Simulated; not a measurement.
Run report: AlF3, molecular dynamics (part 1 of 3)

System: AlF3.
Method: RKS r2SCAN-D4/def2-mTZVP.

It belongs to a series of runs on one base structure; here: dynamics from the start. Figures and captions count atoms from 1; the log counts them from 0 in places.

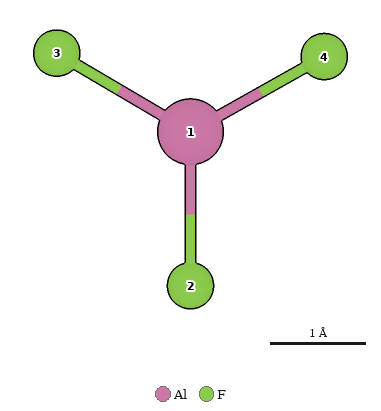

The starting structure (ball-and-stick view, seen on its broad side; atoms are numbered from 1 in the order of the input). Sticks mark near contacts. Bond lengths as drawn: Al–F 1.63 Å.

**Input**
```yaml
crystal:
  periodic: [false, false, false]
  atoms:
    - { symbol: Al, position_ang: [0.0, 2.0e-06, 1.0e-06] }
    - { symbol: F, position_ang: [0.0, -1.0e-06, 1.633559] }
    - { symbol: F, position_ang: [1.414706, -1.0e-06, -0.81678] }
    - { symbol: F, position_ang: [-1.414706, -1.0e-06, -0.81678] }
basis:
  gaussian: { orbitals: def2-mTZVP }
hamiltonian:
  xc: r2scan
  dispersion: d4
md:
  timestep: 2.0
  n_steps: 100
  ensemble: nve
  temperature: 400.0
  initial_velocities: maxwell_boltzmann
  seed: 711472
```

Hardware: 2 threads of Arm Neoverse V2, 24 GiB of memory available, shared host.

Run as:
```bash
dft run input.yaml --threads 2 --pin off --max-ram 3072MiB --backend cpu --events-out ev --progress --plain --runs-dir out
```

**What the program printed**
```
Engine: dft, aarch64-unknown-linux-gnu
Functional definition: r2SCAN
  parameter k0 = 0.174
  parameter k1 = 0.065
  parameter a1 = 4.9479
  exchange = r2scan_x(k0 = k0, k1 = k1, a1 = a1)
  correlation = r2scan_c
660 factors; their error is unknown
mean field evaluation 1: about -14746.9425 eV, gradient 6.8e1 eV
mean field evaluation 2: about -14730.1936 eV, gradient 1.3e2 eV
mean field evaluation 4: about -14753.2202 eV, gradient 1.0e0 eV
mean field evaluation 8: about -14753.2084 eV, gradient 5.6e-2 eV
mean field -14753.20838061 eV, -542.1704079034 hartree, gradient 1.5e-5 eV, S^2 0.000000; 0 other end points of the search recorded, 0 dependent functions left out
the calculation of the forces begins
reference -14753.20839322 eV, -542.1704083668 hartree; 20, 20 occupied and 59, 59 virtual orbitals, 660 factors
md step     0: t =     0.00 fs  T =   400.0 K  F+E_penalty+E_count = -14753.22022123 eV  E_kin = 0.103408 eV  conserved = -14753.11681323 eV  (25 SCF iters)
these checks for a lower state are left out or cut short: starts, cluster_reference, orbital_swaps, neighbouring_geometries, increment
660 factors; their error is unknown
mean field evaluation 16: about -14753.2155 eV, gradient 9.5e-1 eV
mean field -14753.20426689 eV, -542.1702567270 hartree, gradient 2.2e-5 eV, S^2 0.000000; 0 other end points of the search recorded, 0 dependent functions left out
the calculation of the forces begins
reference -14753.20427951 eV, -542.1702571909 hartree; 20, 20 occupied and 59, 59 virtual orbitals, 660 factors
md step     1: t =     2.00 fs  T =   384.4 K  F+E_penalty+E_count = -14753.21611589 eV  E_kin = 0.099371 eV  conserved = -14753.11674500 eV  (26 SCF iters)
[... from here on the SCF iterations and repeated set-up lines of each step are left out, up to the last step ...]
md step     2: t =     4.00 fs  T =   343.1 K  F+E_penalty+E_count = -14753.20518677 eV  E_kin = 0.088703 eV  conserved = -14753.11648380 eV  (27 SCF iters)
md step     3: t =     6.00 fs  T =   291.8 K  F+E_penalty+E_count = -14753.19157937 eV  E_kin = 0.075431 eV  conserved = -14753.11614856 eV  (26 SCF iters)
md step     4: t =     8.00 fs  T =   249.7 K  F+E_penalty+E_count = -14753.18048755 eV  E_kin = 0.064561 eV  conserved = -14753.11592610 eV  (27 SCF iters)
md step     5: t =    10.00 fs  T =   229.7 K  F+E_penalty+E_count = -14753.17531828 eV  E_kin = 0.059370 eV  conserved = -14753.11594874 eV  (27 SCF iters)
md step     6: t =    12.00 fs  T =   230.4 K  F+E_penalty+E_count = -14753.17574127 eV  E_kin = 0.059559 eV  conserved = -14753.11618266 eV  (26 SCF iters)
md step     7: t =    14.00 fs  T =   238.8 K  F+E_penalty+E_count = -14753.17819328 eV  E_kin = 0.061736 eV  conserved = -14753.11645696 eV  (27 SCF iters)
md step     8: t =    16.00 fs  T =   239.1 K  F+E_penalty+E_count = -14753.17841969 eV  E_kin = 0.061817 eV  conserved = -14753.11660240 eV  (26 SCF iters)
md step     9: t =    18.00 fs  T =   222.4 K  F+E_penalty+E_count = -14753.17405184 eV  E_kin = 0.057492 eV  conserved = -14753.11656015 eV  (27 SCF iters)
md step    10: t =    20.00 fs  T =   190.2 K  F+E_penalty+E_count = -14753.16555890 eV  E_kin = 0.049165 eV  conserved = -14753.11639364 eV  (27 SCF iters)
md step    11: t =    22.00 fs  T =   151.4 K  F+E_penalty+E_count = -14753.15536792 eV  E_kin = 0.039153 eV  conserved = -14753.11621508 eV  (28 SCF iters)
md step    12: t =    24.00 fs  T =   116.3 K  F+E_penalty+E_count = -14753.14617587 eV  E_kin = 0.030065 eV  conserved = -14753.11611040 eV  (28 SCF iters)
md step    13: t =    26.00 fs  T =    90.9 K  F+E_penalty+E_count = -14753.13960937 eV  E_kin = 0.023507 eV  conserved = -14753.11610272 eV  (28 SCF iters)
md step    14: t =    28.00 fs  T =    76.0 K  F+E_penalty+E_count = -14753.13581361 eV  E_kin = 0.019651 eV  conserved = -14753.11616249 eV  (28 SCF iters)
md step    15: t =    30.00 fs  T =    68.2 K  F+E_penalty+E_count = -14753.13386790 eV  E_kin = 0.017630 eV  conserved = -14753.11623830 eV  (28 SCF iters)
md step    16: t =    32.00 fs  T =    63.0 K  F+E_penalty+E_count = -14753.13257654 eV  E_kin = 0.016292 eV  conserved = -14753.11628466 eV  (26 SCF iters)
md step    17: t =    34.00 fs  T =    57.7 K  F+E_penalty+E_count = -14753.13119827 eV  E_kin = 0.014922 eV  conserved = -14753.11627650 eV  (25 SCF iters)
md step    18: t =    36.00 fs  T =    52.8 K  F+E_penalty+E_count = -14753.12986096 eV  E_kin = 0.013648 eV  conserved = -14753.11621328 eV  (26 SCF iters)
md step    19: t =    38.00 fs  T =    52.1 K  F+E_penalty+E_count = -14753.12957691 eV  E_kin = 0.013458 eV  conserved = -14753.11611842 eV  (27 SCF iters)
md step    20: t =    40.00 fs  T =    61.2 K  F+E_penalty+E_count = -14753.13185274 eV  E_kin = 0.015815 eV  conserved = -14753.11603793 eV  (26 SCF iters)
md step    21: t =    42.00 fs  T =    84.8 K  F+E_penalty+E_count = -14753.13794636 eV  E_kin = 0.021919 eV  conserved = -14753.11602733 eV  (26 SCF iters)
md step    22: t =    44.00 fs  T =   123.3 K  F+E_penalty+E_count = -14753.14799859 eV  E_kin = 0.031874 eV  conserved = -14753.11612433 eV  (28 SCF iters)
md step    23: t =    46.00 fs  T =   170.8 K  F+E_penalty+E_count = -14753.16047650 eV  E_kin = 0.044161 eV  conserved = -14753.11631575 eV  (27 SCF iters)
md step    24: t =    48.00 fs  T =   216.2 K  F+E_penalty+E_count = -14753.17241535 eV  E_kin = 0.055890 eV  conserved = -14753.11652568 eV  (27 SCF iters)
md step    25: t =    50.00 fs  T =   247.4 K  F+E_penalty+E_count = -14753.18060967 eV  E_kin = 0.063965 eV  conserved = -14753.11664515 eV  (26 SCF iters)
md step    26: t =    52.00 fs  T =   257.9 K  F+E_penalty+E_count = -14753.18327632 eV  E_kin = 0.066681 eV  conserved = -14753.11659561 eV  (26 SCF iters)
md step    27: t =    54.00 fs  T =   250.8 K  F+E_penalty+E_count = -14753.18122922 eV  E_kin = 0.064843 eV  conserved = -14753.11638573 eV  (27 SCF iters)
md step    28: t =    56.00 fs  T =   238.3 K  F+E_penalty+E_count = -14753.17772118 eV  E_kin = 0.061602 eV  conserved = -14753.11611883 eV  (27 SCF iters)
md step    29: t =    58.00 fs  T =   235.6 K  F+E_penalty+E_count = -14753.17685197 eV  E_kin = 0.060911 eV  conserved = -14753.11594050 eV  (27 SCF iters)
md step    30: t =    60.00 fs  T =   253.0 K  F+E_penalty+E_count = -14753.18135495 eV  E_kin = 0.065403 eV  conserved = -14753.11595173 eV  (27 SCF iters)
md step    31: t =    62.00 fs  T =   289.8 K  F+E_penalty+E_count = -14753.19105958 eV  E_kin = 0.074911 eV  conserved = -14753.11614820 eV  (27 SCF iters)
md step    32: t =    64.00 fs  T =   334.7 K  F+E_penalty+E_count = -14753.20294531 eV  E_kin = 0.086519 eV  conserved = -14753.11642590 eV  (27 SCF iters)
md step    33: t =    66.00 fs  T =   371.6 K  F+E_penalty+E_count = -14753.21270747 eV  E_kin = 0.096060 eV  conserved = -14753.11664705 eV  (25 SCF iters)
md step    34: t =    68.00 fs  T =   387.4 K  F+E_penalty+E_count = -14753.21686144 eV  E_kin = 0.100144 eV  conserved = -14753.11671748 eV  (26 SCF iters)
md step    35: t =    70.00 fs  T =   377.5 K  F+E_penalty+E_count = -14753.21421255 eV  E_kin = 0.097584 eV  conserved = -14753.11662835 eV  (27 SCF iters)
md step    36: t =    72.00 fs  T =   346.6 K  F+E_penalty+E_count = -14753.20603594 eV  E_kin = 0.089592 eV  conserved = -14753.11644438 eV  (26 SCF iters)
md step    37: t =    74.00 fs  T =   305.1 K  F+E_penalty+E_count = -14753.19511925 eV  E_kin = 0.078863 eV  conserved = -14753.11625668 eV  (27 SCF iters)
md step    38: t =    76.00 fs  T =   263.9 K  F+E_penalty+E_count = -14753.18436474 eV  E_kin = 0.068229 eV  conserved = -14753.11613533 eV  (26 SCF iters)
md step    39: t =    78.00 fs  T =   230.5 K  F+E_penalty+E_count = -14753.17569226 eV  E_kin = 0.059590 eV  conserved = -14753.11610190 eV  (27 SCF iters)
md step    40: t =    80.00 fs  T =   207.1 K  F+E_penalty+E_count = -14753.16966651 eV  E_kin = 0.053531 eV  conserved = -14753.11613532 eV  (27 SCF iters)
md step    41: t =    82.00 fs  T =   191.8 K  F+E_penalty+E_count = -14753.16578841 eV  E_kin = 0.049592 eV  conserved = -14753.11619673 eV  (27 SCF iters)
md step    42: t =    84.00 fs  T =   181.2 K  F+E_penalty+E_count = -14753.16308848 eV  E_kin = 0.046836 eV  conserved = -14753.11625246 eV  (27 SCF iters)
md step    43: t =    86.00 fs  T =   171.7 K  F+E_penalty+E_count = -14753.16066621 eV  E_kin = 0.044382 eV  conserved = -14753.11628429 eV  (26 SCF iters)
md step    44: t =    88.00 fs  T =   161.3 K  F+E_penalty+E_count = -14753.15799845 eV  E_kin = 0.041710 eV  conserved = -14753.11628888 eV  (26 SCF iters)
md step    45: t =    90.00 fs  T =   149.8 K  F+E_penalty+E_count = -14753.15500580 eV  E_kin = 0.038732 eV  conserved = -14753.11627350 eV  (27 SCF iters)
md step    46: t =    92.00 fs  T =   138.0 K  F+E_penalty+E_count = -14753.15193847 eV  E_kin = 0.035686 eV  conserved = -14753.11625210 eV  (27 SCF iters)
md step    47: t =    94.00 fs  T =   127.3 K  F+E_penalty+E_count = -14753.14914516 eV  E_kin = 0.032903 eV  conserved = -14753.11624240 eV  (27 SCF iters)
md step    48: t =    96.00 fs  T =   118.1 K  F+E_penalty+E_count = -14753.14678797 eV  E_kin = 0.030529 eV  conserved = -14753.11625946 eV  (28 SCF iters)
md step    49: t =    98.00 fs  T =   109.5 K  F+E_penalty+E_count = -14753.14462017 eV  E_kin = 0.028317 eV  conserved = -14753.11630283 eV  (29 SCF iters)
md step    50: t =   100.00 fs  T =    99.3 K  F+E_penalty+E_count = -14753.14201638 eV  E_kin = 0.025670 eV  conserved = -14753.11634627 eV  (29 SCF iters)
md step    51: t =   102.00 fs  T =    85.3 K  F+E_penalty+E_count = -14753.13839637 eV  E_kin = 0.022053 eV  conserved = -14753.11634287 eV  (28 SCF iters)
md step    52: t =   104.00 fs  T =    68.4 K  F+E_penalty+E_count = -14753.13393571 eV  E_kin = 0.017680 eV  conserved = -14753.11625529 eV  (28 SCF iters)
md step    53: t =   106.00 fs  T =    54.1 K  F+E_penalty+E_count = -14753.13009159 eV  E_kin = 0.013993 eV  conserved = -14753.11609841 eV  (26 SCF iters)
md step    54: t =   108.00 fs  T =    51.7 K  F+E_penalty+E_count = -14753.12933027 eV  E_kin = 0.013378 eV  conserved = -14753.11595245 eV  (26 SCF iters)
md step    55: t =   110.00 fs  T =    69.5 K  F+E_penalty+E_count = -14753.13388541 eV  E_kin = 0.017964 eV  conserved = -14753.11592173 eV  (27 SCF iters)
md step    56: t =   112.00 fs  T =   108.9 K  F+E_penalty+E_count = -14753.14419710 eV  E_kin = 0.028143 eV  conserved = -14753.11605422 eV  (28 SCF iters)
md step    57: t =   114.00 fs  T =   162.1 K  F+E_penalty+E_count = -14753.15820536 eV  E_kin = 0.041910 eV  conserved = -14753.11629541 eV  (27 SCF iters)
md step    58: t =   116.00 fs  T =   215.2 K  F+E_penalty+E_count = -14753.17215947 eV  E_kin = 0.055633 eV  conserved = -14753.11652649 eV  (26 SCF iters)
md step    59: t =   118.00 fs  T =   254.4 K  F+E_penalty+E_count = -14753.18240678 eV  E_kin = 0.065762 eV  conserved = -14753.11664437 eV  (26 SCF iters)
md step    60: t =   120.00 fs  T =   272.2 K  F+E_penalty+E_count = -14753.18698531 eV  E_kin = 0.070370 eV  conserved = -14753.11661543 eV  (26 SCF iters)
md step    61: t =   122.00 fs  T =   269.7 K  F+E_penalty+E_count = -14753.18619346 eV  E_kin = 0.069719 eV  conserved = -14753.11647496 eV  (26 SCF iters)
md step    62: t =   124.00 fs  T =   254.6 K  F+E_penalty+E_count = -14753.18210334 eV  E_kin = 0.065812 eV  conserved = -14753.11629090 eV  (26 SCF iters)
md step    63: t =   126.00 fs  T =   237.5 K  F+E_penalty+E_count = -14753.17753361 eV  E_kin = 0.061406 eV  conserved = -14753.11612791 eV  (27 SCF iters)
md step    64: t =   128.00 fs  T =   228.2 K  F+E_penalty+E_count = -14753.17503142 eV  E_kin = 0.059003 eV  conserved = -14753.11602877 eV  (26 SCF iters)
md step    65: t =   130.00 fs  T =   232.7 K  F+E_penalty+E_count = -14753.17616625 eV  E_kin = 0.060153 eV  conserved = -14753.11601308 eV  (26 SCF iters)
md step    66: t =   132.00 fs  T =   251.9 K  F+E_penalty+E_count = -14753.18119606 eV  E_kin = 0.065117 eV  conserved = -14753.11607955 eV  (27 SCF iters)
md step    67: t =   134.00 fs  T =   281.9 K  F+E_penalty+E_count = -14753.18907900 eV  E_kin = 0.072870 eV  conserved = -14753.11620880 eV  (26 SCF iters)
md step    68: t =   136.00 fs  T =   315.0 K  F+E_penalty+E_count = -14753.19779080 eV  E_kin = 0.081426 eV  conserved = -14753.11636513 eV  (27 SCF iters)
md step    69: t =   138.00 fs  T =   342.0 K  F+E_penalty+E_count = -14753.20490600 eV  E_kin = 0.088405 eV  conserved = -14753.11650085 eV  (26 SCF iters)
md step    70: t =   140.00 fs  T =   355.1 K  F+E_penalty+E_count = -14753.20835625 eV  E_kin = 0.091788 eV  conserved = -14753.11656836 eV  (27 SCF iters)
md step    71: t =   142.00 fs  T =   350.5 K  F+E_penalty+E_count = -14753.20715791 eV  E_kin = 0.090616 eV  conserved = -14753.11654205 eV  (26 SCF iters)
md step    72: t =   144.00 fs  T =   330.1 K  F+E_penalty+E_count = -14753.20177279 eV  E_kin = 0.085333 eV  conserved = -14753.11643981 eV  (27 SCF iters)
md step    73: t =   146.00 fs  T =   299.7 K  F+E_penalty+E_count = -14753.19380769 eV  E_kin = 0.077488 eV  conserved = -14753.11632005 eV  (26 SCF iters)
md step    74: t =   148.00 fs  T =   266.4 K  F+E_penalty+E_count = -14753.18512104 eV  E_kin = 0.068875 eV  conserved = -14753.11624583 eV  (26 SCF iters)
md step    75: t =   150.00 fs  T =   234.6 K  F+E_penalty+E_count = -14753.17688344 eV  E_kin = 0.060645 eV  conserved = -14753.11623794 eV  (26 SCF iters)
md step    76: t =   152.00 fs  T =   205.1 K  F+E_penalty+E_count = -14753.16927711 eV  E_kin = 0.053018 eV  conserved = -14753.11625903 eV  (27 SCF iters)
md step    77: t =   154.00 fs  T =   177.1 K  F+E_penalty+E_count = -14753.16204702 eV  E_kin = 0.045796 eV  conserved = -14753.11625079 eV  (26 SCF iters)
md step    78: t =   156.00 fs  T =   151.5 K  F+E_penalty+E_count = -14753.15535412 eV  E_kin = 0.039163 eV  conserved = -14753.11619098 eV  (25 SCF iters)
md step    79: t =   158.00 fs  T =   131.4 K  F+E_penalty+E_count = -14753.15009686 eV  E_kin = 0.033980 eV  conserved = -14753.11611681 eV  (26 SCF iters)
md step    80: t =   160.00 fs  T =   121.0 K  F+E_penalty+E_count = -14753.14736593 eV  E_kin = 0.031273 eV  conserved = -14753.11609250 eV  (27 SCF iters)
md step    81: t =   162.00 fs  T =   121.2 K  F+E_penalty+E_count = -14753.14749035 eV  E_kin = 0.031335 eV  conserved = -14753.11615536 eV  (28 SCF iters)
md step    82: t =   164.00 fs  T =   128.4 K  F+E_penalty+E_count = -14753.14947700 eV  E_kin = 0.033193 eV  conserved = -14753.11628445 eV  (27 SCF iters)
md step    83: t =   166.00 fs  T =   135.0 K  F+E_penalty+E_count = -14753.15131184 eV  E_kin = 0.034896 eV  conserved = -14753.11641543 eV  (28 SCF iters)
md step    84: t =   168.00 fs  T =   133.3 K  F+E_penalty+E_count = -14753.15093341 eV  E_kin = 0.034453 eV  conserved = -14753.11648025 eV  (26 SCF iters)
md step    85: t =   170.00 fs  T =   119.3 K  F+E_penalty+E_count = -14753.14727893 eV  E_kin = 0.030835 eV  conserved = -14753.11644442 eV  (27 SCF iters)
md step    86: t =   172.00 fs  T =    94.8 K  F+E_penalty+E_count = -14753.14083679 eV  E_kin = 0.024517 eV  conserved = -14753.11631966 eV  (27 SCF iters)
md step    87: t =   174.00 fs  T =    67.1 K  F+E_penalty+E_count = -14753.13349577 eV  E_kin = 0.017344 eV  conserved = -14753.11615157 eV  (27 SCF iters)
md step    88: t =   176.00 fs  T =    45.9 K  F+E_penalty+E_count = -14753.12785209 eV  E_kin = 0.011854 eV  conserved = -14753.11599790 eV  (27 SCF iters)
md step    89: t =   178.00 fs  T =    40.2 K  F+E_penalty+E_count = -14753.12630255 eV  E_kin = 0.010393 eV  conserved = -14753.11590922 eV  (27 SCF iters)
md step    90: t =   180.00 fs  T =    55.4 K  F+E_penalty+E_count = -14753.13023566 eV  E_kin = 0.014320 eV  conserved = -14753.11591547 eV  (26 SCF iters)
md step    91: t =   182.00 fs  T =    91.0 K  F+E_penalty+E_count = -14753.13954997 eV  E_kin = 0.023532 eV  conserved = -14753.11601802 eV  (26 SCF iters)
md step    92: t =   184.00 fs  T =   141.0 K  F+E_penalty+E_count = -14753.15263139 eV  E_kin = 0.036443 eV  conserved = -14753.11618854 eV  (27 SCF iters)
md step    93: t =   186.00 fs  T =   195.1 K  F+E_penalty+E_count = -14753.16680687 eV  E_kin = 0.050432 eV  conserved = -14753.11637536 eV  (26 SCF iters)
md step    94: t =   188.00 fs  T =   242.3 K  F+E_penalty+E_count = -14753.17916625 eV  E_kin = 0.062649 eV  conserved = -14753.11651750 eV  (27 SCF iters)
md step    95: t =   190.00 fs  T =   274.5 K  F+E_penalty+E_count = -14753.18751727 eV  E_kin = 0.070951 eV  conserved = -14753.11656606 eV  (27 SCF iters)
md step    96: t =   192.00 fs  T =   288.7 K  F+E_penalty+E_count = -14753.19113484 eV  E_kin = 0.074629 eV  conserved = -14753.11650634 eV  (27 SCF iters)
md step    97: t =   194.00 fs  T =   288.6 K  F+E_penalty+E_count = -14753.19096897 eV  E_kin = 0.074600 eV  conserved = -14753.11636921 eV  (25 SCF iters)
md step    98: t =   196.00 fs  T =   282.1 K  F+E_penalty+E_count = -14753.18915262 eV  E_kin = 0.072932 eV  conserved = -14753.11622087 eV  (26 SCF iters)
md step    99: t =   198.00 fs  T =   277.9 K  F+E_penalty+E_count = -14753.18797750 eV  E_kin = 0.071847 eV  conserved = -14753.11613079 eV  (26 SCF iters)
these checks for a lower state are left out or cut short: starts, cluster_reference, orbital_swaps, neighbouring_geometries, increment
660 factors; their error is unknown
mean field evaluation 800: about -14753.1770 eV, gradient 1.1e-4 eV
mean field -14753.17696366 eV, -542.1692533521 hartree, gradient 2.0e-5 eV, S^2 0.000000; 0 other end points of the search recorded, 0 dependent functions left out
the calculation of the forces begins
reference -14753.17697633 eV, -542.1692538175 hartree; 20, 20 occupied and 59, 59 virtual orbitals, 660 factors
660 factors; their error is unknown
mean field -14753.17696366 eV, -542.1692533521 hartree, gradient 2.0e-5 eV, S^2 0.000000; 1 other end points of the search recorded, 0 dependent functions left out
the calculation of the forces begins
reference -14753.17697633 eV, -542.1692538175 hartree; 20, 20 occupied and 59, 59 virtual orbitals, 660 factors
md step   100: t =   200.00 fs  T =   281.2 K  F+E_penalty+E_count = -14753.18883837 eV  E_kin = 0.072706 eV  conserved = -14753.11613246 eV  (26 SCF iters)
```

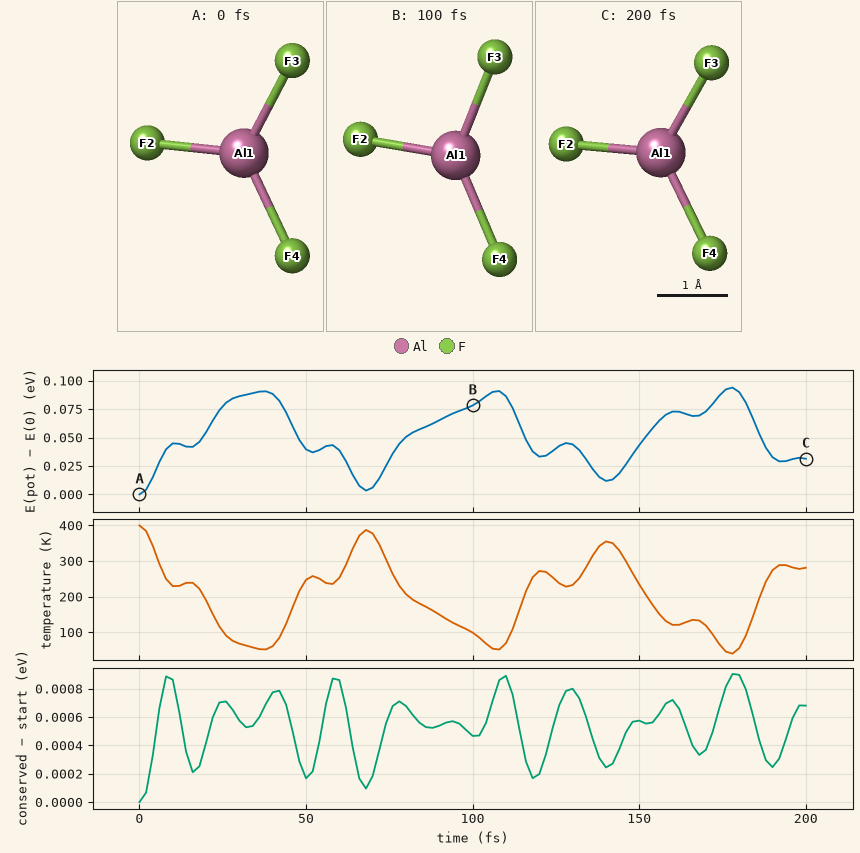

Frames of the molecular dynamics (ball-and-stick, seen at a tilt) above the curves, on which the letters mark them. The trajectory kept here has 101 frames over 200 fs. The temperature starts at 400 K, ranges from 40 to 400 K and averages 192 K over the second half. The potential energy ends 0.031 eV above its first value. The conserved quantity stays within 0.0009 eV. After an unweighted best fit of the last frame on the first, the root-mean-square displacement is 0.03 Å.

The r2SCAN-D4/def2-mTZVP dynamics run behind this (4 atoms in its input) took 2.2 min of wall time on 2 threads of Arm Neoverse V2. The machine was shared, so the time is rough. The program was a development build.
